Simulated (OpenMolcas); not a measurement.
# CHF2S (SMILES F[C](F)S): UHF/ANO-S-VDZ (RICD fitting, PCM tetrahydrofuran)

Aim: a geometry optimisation of CHF2S. 

Program for the calculation: OpenMolcas 26.06.

6 further runs of the same task are left out: 1 that didn't finish, 5 set aside as unsound or not needed.

## Step 1: Starting point

CHF2S has 5 atoms, charge 0, and is taken as a doublet. As SMILES, `F[C](F)S`. All atoms were displaced at random from a relaxed shape. The run starts from this shape.

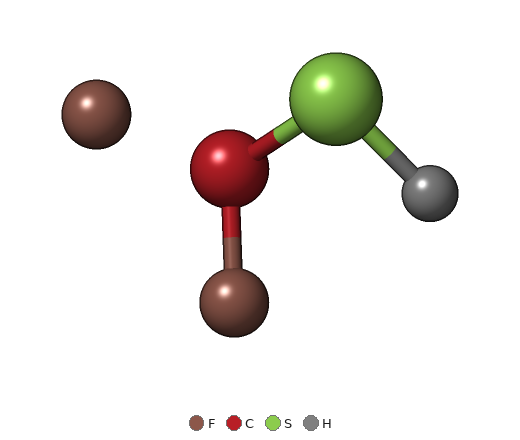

Viewed from a chosen angle; fluorine brown, carbon red, sulfur green, hydrogen grey.

## Step 2: A geometry optimisation at UHF/ANO-S-VDZ (RICD fitting, PCM tetrahydrofuran)

File test.inp:

```
* CHF2S Hartree-Fock
&GATEWAY
XBAS
F.ANO-S-VDZ
C.ANO-S-VDZ
S.ANO-S-VDZ
H.ANO-S-VDZ
End of Basis
ZMAT
F1
C2 1 1.41483
F3 2 1.516542 1 113.81039
S4 2 1.69513 1 110.19051 3 130.56158
H5 4 1.441211 2 90.77941 1 42.63838
End of ZMAT
RICD
aCD
RF-Input
PCM-Model
Solvent=tetrahydrofuran
End of RF-Input
>>> EXPORT MOLCAS_MAXITER=40
>>> Do While
&SEWARD
&SCF
UHF
Spin
2
PrOrbitals
0
&SLAPAF
>>> EndDo
```

Launch:

```sh
$ export MOLCAS_MEM=1860
$ pymolcas test.inp > test.log
```

Output:

```text
--- Start Module: gateway ---

                                              &GATEWAY

                       available to each process: 1.9 GB of memory, 1 thread

++    Symmetry information:
      ---------------------

                    Character Table for C1

                             E
                    a        1  x, y, xy, Rz, z, xz, Ry, yz, Rx, I
--

++    Basis set information:
      ----------------------

      Basis set label: F.ANO-S...3S2P.

      Electronic valence basis set:
      ------------------
      Associated Effective Charge   9.000000 au
      Associated Actual Charge      9.000000 au
      Nuclear Model: Point charge

      Shell  nPrim  nBasis  Cartesian Spherical Contaminant
         s      10       3        X
         p       6       2        X

      Basis set label: C.ANO-S...3S2P.

      Electronic valence basis set:
      ------------------
      Associated Effective Charge   6.000000 au
      Associated Actual Charge      6.000000 au
      Nuclear Model: Point charge

      Shell  nPrim  nBasis  Cartesian Spherical Contaminant
         s      10       3        X
         p       6       2        X

      Basis set label: F.ANO-S...3S2P.

      Electronic valence basis set:
      ------------------
      Associated Effective Charge   9.000000 au
      Associated Actual Charge      9.000000 au
      Nuclear Model: Point charge

      Shell  nPrim  nBasis  Cartesian Spherical Contaminant
         s      10       3        X
         p       6       2        X

      Basis set label: S.ANO-S...4S3P.

      Electronic valence basis set:
      ------------------
      Associated Effective Charge  16.000000 au
      Associated Actual Charge     16.000000 au
      Nuclear Model: Point charge

      Shell  nPrim  nBasis  Cartesian Spherical Contaminant
         s      13       4        X
         p      10       3        X

      Basis set label: H.ANO-S...2S.

      Electronic valence basis set:
      ------------------
      Associated Effective Charge   1.000000 au
      Associated Actual Charge      1.000000 au
      Nuclear Model: Point charge

      Shell  nPrim  nBasis  Cartesian Spherical Contaminant
         s       7       2        X
--

++    Molecular structure info:
      -------------------------

                    ************************************************
                    **** Cartesian Coordinates / bohr, angstrom ****
                    ************************************************

     Center  Label                x              y              z                     x              y              z
        1      F1               0.000000       0.000000       0.000000              0.000000       0.000000       0.000000
        2      C2               0.000000       0.000000       2.673641              0.000000       0.000000       1.414830
        3      F3               2.621927       0.000000       3.830617              1.387464       0.000000       2.027075
        4      S4              -1.955013       2.284051       3.779248             -1.034548       1.208668       1.999892
        5      H5              -3.828627       1.636252       1.911804             -2.026022       0.865867       1.011683

                    ***************************************
                    *    InterNuclear Distances / bohr    *
                    ***************************************

               1 F1            2 C2            3 F3            4 S4            5 H5
    1 F1       0.000000
    2 C2       2.673641        0.000000
    3 F3       4.641995        2.865849        0.000000
    4 S4       4.829253        3.203331        5.115458        0.000000
    5 H5       4.581561        4.232742        6.925952        2.723494        0.000000

                    *******************************************
                    *    InterNuclear Distances / angstrom    *
                    *******************************************

               1 F1            2 C2            3 F3            4 S4            5 H5
    1 F1       0.000000
    2 C2       1.414830        0.000000
    3 F3       2.456438        1.516542        0.000000
    4 S4       2.555530        1.695130        2.706984        0.000000
    5 H5       2.424458        2.239870        3.665056        1.441211        0.000000

                    **************************************
                    *    Valence Bond Angles / degree    *
                    **************************************
                          Atom centers                 Phi
                      1 F1       2 C2       3 F3       113.81
--

            Nuclear Potential Energy            154.98238798 au

--- Stop Module: gateway /rc=_RC_ALL_IS_WELL_ ---

>>> EXPORT MOLCAS_MAXITER = 40

--- Start Module: seward ---

                                              &SEWARD

                       available to each process: 1.9 GB of memory, 1 thread

               SEWARD will generate:
                  Multipole Moment integrals up to order  2
                  Kinetic Energy integrals
                  Nuclear Attraction integrals (point charge)
                  One-Electron Hamiltonian integrals
                  Velocity integrals
                  Reaction Field integrals (PCM)
                  Orbital angular momentum around ( -0.1995   0.9000   2.7431 )
                  Velocity quadrupole around ( -0.1995   0.9000   2.7431 )
                  RI decomposed two-electron repulsion integrals stored Cholesky style
                   - aCD auxiliary basis
                   - CD Threshold:   1.00E-04

[... 32 lines left out ...]
      Nuclear repulsion energy =  154.98238798
[... 53 lines left out ...]
                               UHF SCF        iterations: Energy and convergence statistics
[... 26 lines left out ...]
 *                                             SCF/KS-DFT Program, Final results                                             *
[... 84 lines left out ...]
      Title: Natural orbitals
[... 131 lines left out ...]
 Convergence test a la Schlegel.
[... 1 line left out ...]
 Convergence criterion on step/parameter<=: 3.0E-04
[... 18 lines left out ...]
  force constant weighted redundant internal coordinates.
[... 21 lines left out ...]
       +  Value      Threshold Converged? +  Value      Threshold Converged? +
[... 98 lines left out ...]
Iter      Energy       Change     Norm      Max    Element    Max     Element     Final Energy Update Update   Index
[... 12 lines left out ...]
 Convergence not reached yet!
[... 71 lines left out ...]
       +  Value      Threshold Converged? +  Value      Threshold Converged? +
[... 71 lines left out ...]
Iter      Energy       Change     Norm      Max    Element    Max     Element     Final Energy Update Update   Index
[... 14 lines left out ...]
 Convergence not reached yet!
[... 73 lines left out ...]
       +  Value      Threshold Converged? +  Value      Threshold Converged? +
[... 71 lines left out ...]
Iter      Energy       Change     Norm      Max    Element    Max     Element     Final Energy Update Update   Index
[... 16 lines left out ...]
 Convergence not reached yet!
[... 75 lines left out ...]
       +  Value      Threshold Converged? +  Value      Threshold Converged? +
[... 71 lines left out ...]
Iter      Energy       Change     Norm      Max    Element    Max     Element     Final Energy Update Update   Index
[... 15 lines left out ...]
 Convergence not reached yet!
[... 73 lines left out ...]
       +  Value      Threshold Converged? +  Value      Threshold Converged? +
[... 71 lines left out ...]
Iter      Energy       Change     Norm      Max    Element    Max     Element     Final Energy Update Update   Index
[... 15 lines left out ...]
 Convergence not reached yet!
[... 72 lines left out ...]
       +  Value      Threshold Converged? +  Value      Threshold Converged? +
[... 71 lines left out ...]
Iter      Energy       Change     Norm      Max    Element    Max     Element     Final Energy Update Update   Index
[... 15 lines left out ...]
 Convergence not reached yet!
[... 72 lines left out ...]
       +  Value      Threshold Converged? +  Value      Threshold Converged? +
[... 14 lines left out ...]
  Geometrical information of the final structure
[... 6 lines left out ...]
 * Nuclear coordinates of the final structure / bohr     *
[... 102 lines left out ...]
      Nuclear repulsion energy =  155.03530376
[... 52 lines left out ...]
                               UHF SCF        iterations: Energy and convergence statistics
[... 8 lines left out ...]
       Convergence after   4 Iterations
--

 *****************************************************************************************************************************
 *                                             SCF/KS-DFT Program, Final results                                             *
 *                                                       Final Results                                                       *
 *****************************************************************************************************************************

::    Total SCF energy                               -634.7241189734
      One-electron energy                            -911.6816079662
      Two-electron energy                             259.6840668160
      Nuclear repulsion energy                         17.2734221768
      Kinetic energy (interpolated)                   635.2552229957
      Virial theorem                                    0.9991639517
      Total spin, S(S+1)                                0.7602234762
      Total spin, S                                     0.5050987395
      Max non-diagonal density matrix element           0.0000047940
      Max non-diagonal Fock matrix element              0.0000000000

      No orbitals printed

++    Static properties:
      ------------------

      LoProp Charges per center

                   F1       C2       F3       S4       H5
      Nuclear      9.0000   6.0000   9.0000  16.0000   1.0000
      Electronic  -9.3124  -5.5510  -9.3031 -15.9775  -0.8560

      Total       -0.3124   0.4490  -0.3031   0.0225   0.1440
--

      No orbitals printed

++    Molecular charges:
      ------------------

      Mulliken charges per centre
      ---------------------------

                            F1                      C2                      F3                      S4                      H5
                     alpha        beta       alpha        beta       alpha        beta       alpha        beta       alpha        beta
      Total        4.6690      4.6805      3.2607      2.2634      4.6597      4.6800      7.9765      7.9447      0.4341      0.4314
      Total              9.3495                  5.5241                  9.3398                 15.9211                  0.8655

      Charge           -0.3495                  0.4759                 -0.3398                  0.0789                  0.1345

      Total electronic charge=   41.000000

      Total            charge=   -0.000000
--

++    Static properties:
      ------------------

      LoProp Charges per center

                   F1       C2       F3       S4       H5
      Nuclear      9.0000   6.0000   9.0000  16.0000   1.0000
      Electronic  -9.3124  -5.5510  -9.3031 -15.9775  -0.8560

      Total       -0.3124   0.4490  -0.3031   0.0225   0.1440
--

++    Natural Bond Order analysis
      ---------------------------
      Based on LoProp computed density
      -------------------------------------------------------------------------------------
      Atom A       Atom B       Bond Order
      -------------------------------------------------------------------------------------
      NBO located      1.000 non-bonded electrons on atom F1
      NBO located      0.968 non-bonded electrons on atom F1
      NBO located      0.992 non-bonded electrons on atom F1
      NBO located      0.997 non-bonded electrons on atom C2
      NBO located      0.903 non-bonded electrons on atom C2
      NBO located      1.000 non-bonded electrons on atom F3
      NBO located      1.017 non-bonded electrons on atom F3
      NBO located      0.968 non-bonded electrons on atom F3
      NBO located      0.998 non-bonded electrons on atom S4
      NBO located      0.999 non-bonded electrons on atom S4
      NBO located      1.000 non-bonded electrons on atom S4
      NBO located      1.000 non-bonded electrons on atom S4
      NBO located      1.000 non-bonded electrons on atom S4
      The remaining    8.076 electrons are to be considered as diffuse
--

++    Molecular orbitals:
      -------------------

      Title: Natural orbitals

      Molecular orbitals for symmetry species 1: a

          Orbital            1         2         3         4         5         6         7         8         9        10
          Energy          -92.0126  -26.3419  -26.3323  -11.2409   -9.0349   -6.7405   -6.7079   -6.6989   -0.7751   -0.7204
          Occ. No.          2.0000    2.0000    2.0000    2.0000    2.0000    2.0000    2.0000    2.0000    2.0000    2.0000

[... 41 lines of this table left out ...]
       42 H5     2s        -0.0000   -0.0003   -0.0003    0.0032    0.0004    0.0002   -0.0014   -0.0018   -0.0501   -0.0081

          Orbital           11        12        13        14        15        16        17        18        19        20
          Energy           -1.5726   -1.4695   -0.9316   -0.9368   -0.6831   -0.7784   -0.7377   -0.7458   -0.9148   -0.5319
          Occ. No.          2.0000    2.0000    2.0000    2.0000    1.9999    1.9999    1.9993    1.9991    1.9991    1.9976

[... 41 lines of this table left out ...]
       42 H5     2s         0.0045    0.0090    0.0044   -0.0183   -0.0190    0.0085    0.0055    0.0068    0.0187   -0.0047

          Orbital           21        22        23        24        25        26        27        28        29        30
          Energy           -0.1906    0.2497    0.3823    0.4002    0.4099    0.8705    0.7304    0.4864    0.7880    0.9751
          Occ. No.          1.0000    0.0024    0.0009    0.0009    0.0007    0.0001    0.0001    0.0000    0.0000    0.0000

[... 41 lines of this table left out ...]
       42 H5     2s         0.0048    0.0706    0.0856   -0.0422   -0.0095    0.0553    0.2628    0.0278    0.2459    0.1297

          Orbital           31        32        33        34        35        36        37        38        39        40
          Energy            1.2578    0.9245    0.6381    0.8125    0.6326    0.6393    1.3344    1.4606    0.7042    0.9990
          Occ. No.          0.0000    0.0000    0.0000    0.0000    0.0000    0.0000    0.0000    0.0000    0.0000    0.0000

[... 41 lines of this table left out ...]
       42 H5     2s         0.0797   -0.1133   -0.0542   -0.6425    0.1963    0.6543    0.2678    0.0120   -0.6387    0.6601

          Orbital           41        42
          Energy            0.7277    0.8530
          Occ. No.          0.0000    0.0000

[... 41 lines of this table left out ...]
       42 H5     2s         1.0629   -0.7144
--

++    Molecular properties:
      ---------------------

      Charge (e):
                      =   -0.0000
      Dipole Moment (debye):
      Origin of the operator (angstrom)=   -0.0827    0.4862    1.3998
                   X= -3.4144E+00               Y=  1.2329E-02               Z=  6.6956E-02           Total=  3.4151E+00
      Quadrupole Moment (debye*angstrom):
      Origin of the operator (angstrom)=   -0.0827    0.4862    1.3998
                  XX= -2.7696E+01              XY=  4.7420E-01              XZ=  8.5963E-01              YY= -3.1014E+01
                  YZ= -8.5835E-01              ZZ= -3.5161E+01
      In traceless form (debye*angstrom)
                  XX=  5.3919E+00              XY=  7.1130E-01              XZ=  1.2894E+00              YY=  4.1481E-01
                  YZ= -1.2875E+00              ZZ= -5.8067E+00
--

--- Stop Module: last_energy /rc=_RC_ALL_IS_WELL_ ---
--- Module last_energy spent 1 second ---

>>> END DO

.##################.
.# Happy landing! #.
.##################.

    Timing: Wall=54.42 User=49.10 System=4.40
```

It took 55 s on 1 thread of Arm Neoverse V2, shared host; peak memory 0.24 GiB.

Step by step:

| step | energy from the first frame kept (eV) | largest force (eV/Å) |
| --- | --- | --- |
| 0 | 0.0000 | 4.7729 |
| 1 | -0.4952 | 3.2402 |
| 2 | -0.6855 | 0.9741 |
| 3 | -0.7047 | 0.5337 |
| 4 | -0.7146 | 0.1702 |
| 5 | -0.7166 | 0.1111 |
| 6 | -0.7174 | 0.0473 |
| 7 | -0.7179 | 0.0242 |
| 8 | -0.7183 | 0.0287 |
| 9 | -0.7187 | 0.0231 |
| 10 | -0.7187 | 0.0179 |
| 11 | -0.7188 | 0.0157 |
| 12 | -0.7189 | 0.0159 |

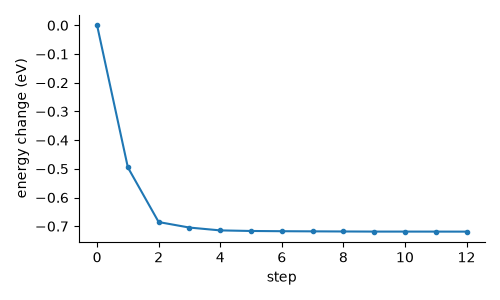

Energy along the run.

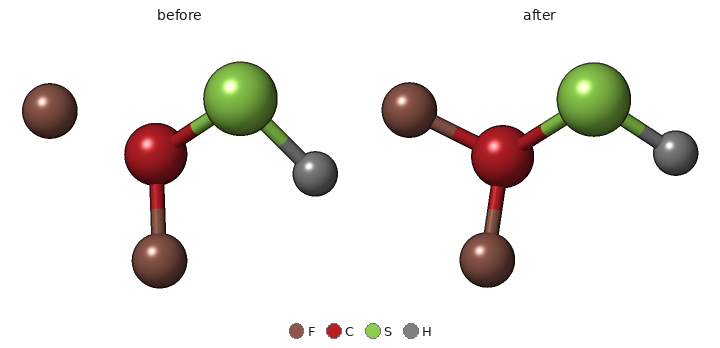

Before and after, at one scale.

After the run. Bond lengths: F1–C2 1.385 Å, C2–F3 1.379 Å, C2–S4 1.818 Å, S4–H5 1.367 Å. Angles: F1–C2–F3 108.0°, F1–C2–S4 117.5°, F3–C2–S4 113.5°, C2–S4–H5 96.3°.

## Step 3: Outcome

Level: UHF/ANO-S-VDZ (RICD fitting, PCM tetrahydrofuran).

```
                          quantity          value
           total energy at the end  -634.72412 Eh
                     dipole moment         3.42 D
HOMO energy (highest over α and β)      -11.07 eV
 LUMO energy (lowest over α and β)        1.75 eV
                              ⟨S²⟩          0.760
```

In words: At the final geometry: Bond lengths: F1–C2 1.385 Å, C2–F3 1.379 Å, C2–S4 1.818 Å, S4–H5 1.367 Å. Angles: F1–C2–F3 108.0°, F1–C2–S4 117.5°, F3–C2–S4 113.5°, C2–S4–H5 96.3°. The optimisation took 12 steps and changed the energy by -0.719 eV.
